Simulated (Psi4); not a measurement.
# HF/STO-3G run of FHMg (SMILES [F][MgH])

What is the vertical singlet–triplet gap of FHMg at HF/STO-3G? 

The results are computed with Psi4 1.11.

### 1 Starting point

FHMg has 3 atoms, charge 0, and is taken as a singlet. SMILES: `[F][MgH]`. The coordinates come from a PBE0-D4/def2-TZVP relaxation.

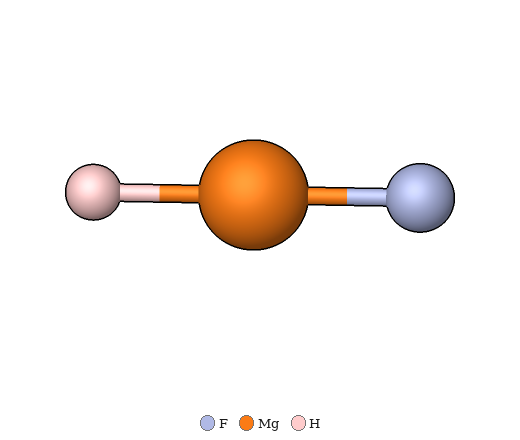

Viewed from a chosen angle; fluorine light blue, magnesium orange, hydrogen pink.

### 2 Energy and gradient at HF/STO-3G

fhmg.xyz

```xyz
3
FHMg
F     -1.378600     0.792200    -0.675100
Mg     0.014500    -0.032400     0.004400
H      1.353200    -0.824800     0.657400
```

run.py

```python
import numpy as np
from ase.calculators.psi4 import Psi4
from ase.io import read

a = read('fhmg.xyz')
calc = Psi4(atoms=a, method='hf', basis='STO-3G', memory='1600MB', num_threads=1, charge=0, multiplicity=1, label='psi4-calc', reference='rhf')
calc.psi4.set_options({'puream': True, 'e_convergence': 1e-09, 'd_convergence': 1e-08, 'scf_type': 'pk'})
a.calc = calc

forces = a.get_forces()
print(f'energy: {a.get_potential_energy():.6f} eV')
print('forces / eV A^-1')
print(np.round(forces, 5))
```

Launch:

```bash
$ python run.py
```

psi4-calc.dat, shortened:

```text
[...]
  Running in c1 symmetry.
[...]
  Nuclear repulsion =   37.699329891020298
[...]
  Multiplicity = 1
[...]
  Nalpha       = 11
  Nbeta        = 11
[...]
    Number of basis functions: 15
[...]
   @RHF iter   1:  -295.62629006724899   -1.48908e+00   1.92012e-02 ADIIS/DIIS
[...]
   @RHF iter   9:  -295.72058272018216   -3.97904e-13   2.94952e-09 DIIS
[...]
    Orbital Energies [Eh]
    ---------------------
    Doubly Occupied:
       1A    -48.532346     2A    -25.630700     3A     -3.647048
       4A     -2.083982     5A     -2.083616     6A     -2.083616
       7A     -1.262464     8A     -0.323832     9A     -0.298075
      10A     -0.298075    11A     -0.268533
[...]
  @RHF Final Energy:  -295.72058272018216
   => Energetics <=
    Nuclear Repulsion Energy =             37.6993298910202981
    One-Electron Energy =                -493.8152505314891982
    Two-Electron Energy =                 160.3953379202867211
    Total Energy =                       -295.7205827201821648
[...]
 Multipole Moments:
 ------------------------------------------------------------------------------------
     Multipole            Electronic (a.u.)      Nuclear  (a.u.)        Total (a.u.)
 ------------------------------------------------------------------------------------
 L = 1.  Multiply by 2.5417464519 to convert [e a0] to [Debye]
 Dipole X            :         -2.3793533            2.5738870            0.1945337
 Dipole Y            :          1.4083810           -1.5235285           -0.1151476
 Dipole Z            :         -1.1606226            1.2554740            0.0948515
 Magnitude           :                                                    0.2451512
[...]
  -Total Gradient:
     Atom            X                  Y                   Z
    ------   -----------------  -----------------  -----------------
       1       -0.046575591800     0.027568896171    -0.022717457426
       2        0.003737002794    -0.002211981497     0.001821047968
       3        0.042838589007    -0.025356914673     0.020896409457
[...]
```

The script printed:

```text
energy: -8046.966932 eV
forces / eV A^-1
[[ 2.39501 -1.41765  1.16818]
 [-0.19216  0.11374 -0.09364]
 [-2.20285  1.3039  -1.07454]]
```

It took 2.1 s on 1 thread of Intel Xeon Platinum 8259CL at 2.50GHz (Skylake/Cascade Lake), shared host; peak memory 0.19 GiB.

### 3 The triplet

fhmg.py

```python
import psi4

psi4.set_memory(1600000000)
psi4.set_num_threads(1)
psi4.set_output_file('output.dat', False)

geom = psi4.geometry("""
0 3
F     -1.378600     0.792200    -0.675100
Mg     0.014500    -0.032400     0.004400
H      1.353200    -0.824800     0.657400
symmetry c1
""")

psi4.set_options({
    'basis': 'STO-3G',
    'reference': 'uhf',
    'puream': True,
    'e_convergence': 1e-09,
    'd_convergence': 1e-08,
    'scf_type': 'pk',
    'maxiter': 200,
})

energy_value, wavefunction = psi4.gradient('scf', return_wfn=True)
print('gradient / Eh bohr^-1')
print(energy_value.np.round(6))
print(f'energy = {wavefunction.energy():.10f} Eh')
```

Launch:

```bash
$ python fhmg.py
```

output.dat, shortened:

```text
[...]
  Running in c1 symmetry.
[...]
  Nuclear repulsion =   37.699329891020298
[...]
  Multiplicity = 3
[...]
  Nalpha       = 12
  Nbeta        = 10
[...]
    Number of basis functions: 15
[...]
   @UHF iter   1:  -295.33579693213835   -1.19859e+00   1.71816e-02 DIIS/ADIIS
[...]
   @UHF iter  12:  -295.43622012526072   -1.70530e-13   9.67114e-09 DIIS
[...]
   @S^2 Observed:                2.007717955E+00
[...]
    Orbital Energies [Eh]
    ---------------------
    Alpha Occupied:
       1A    -48.446277     2A    -25.574185     3A     -3.588137
       4A     -2.012784     5A     -2.001406     6A     -2.001406
       7A     -1.233744     8A     -0.578522     9A     -0.323642
      10A     -0.251616    11A     -0.251616    12A      0.033027
    Alpha Virtual:
      13A      0.510585    14A      0.510585    15A      0.881459
    Beta Occupied:
       1A    -48.429403     2A    -25.564132     3A     -3.552720
[...]
  @UHF Final Energy:  -295.43622012526072
   => Energetics <=
    Nuclear Repulsion Energy =             37.6993298910202981
    One-Electron Energy =                -494.6936426480813793
    Two-Electron Energy =                 161.5580926318003492
    Total Energy =                       -295.4362201252607747
  UHF NO Occupations:
  HONO-2 :   10  A 1.9963102
  HONO-1 :   11  A 1.0000000
[...]
 Multipole Moments:
 ------------------------------------------------------------------------------------
     Multipole            Electronic (a.u.)      Nuclear  (a.u.)        Total (a.u.)
 ------------------------------------------------------------------------------------
 L = 1.  Multiply by 2.5417464519 to convert [e a0] to [Debye]
 Dipole X            :         -0.0000000           -0.0000002           -0.0000002
 Dipole Y            :          0.0000004            0.0000295            0.0000299
 Dipole Z            :         -1.6434546            3.2438015            1.6003469
 Magnitude           :                                                    1.6003469
[...]
  -Total Gradient:
     Atom            X                  Y                   Z
    ------   -----------------  -----------------  -----------------
       1        0.000000010780    -0.000001308014    -0.011134759205
       2       -0.000000041945     0.000005089272     0.140904938989
       3        0.000000031164    -0.000003781258    -0.129770179783
[...]
```

The script printed:

```text
gradient / Eh bohr^-1
[[ 0.00000e+00 -1.00000e-06 -1.11350e-02]
 [-0.00000e+00  5.00000e-06  1.40905e-01]
 [ 0.00000e+00 -4.00000e-06 -1.29770e-01]]
energy = -295.4362201253 Eh
```

It took 2 s on 1 thread of Intel Xeon Platinum 8259CL at 2.50GHz (Skylake/Cascade Lake), shared host; peak memory 0.18 GiB.

### 4 What came out

At HF/STO-3G:

```
                                        quantity          value
                           singlet: total energy  -295.72058 Eh
                          singlet: dipole moment         0.62 D
                            singlet: HOMO energy       -7.31 eV
                            singlet: LUMO energy       11.44 eV
                          singlet: HOMO–LUMO gap       18.74 eV
               singlet: largest force on an atom     3.018 eV/Å
                           triplet: total energy  -295.43622 Eh
                          triplet: dipole moment         4.07 D
     triplet: HOMO energy (highest over α and β)        0.90 eV
      triplet: LUMO energy (lowest over α and β)        4.08 eV
                                   triplet: ⟨S²⟩          2.008
               triplet: largest force on an atom     7.246 eV/Å
vertical energy of the triplet above the singlet       7.738 eV
```

At this shape the triplet lies 7.74 eV (747 kJ/mol) above the singlet. The largest force (singlet) is 3.02 eV/Å: the shape isn't a stationary point for this species at this level.
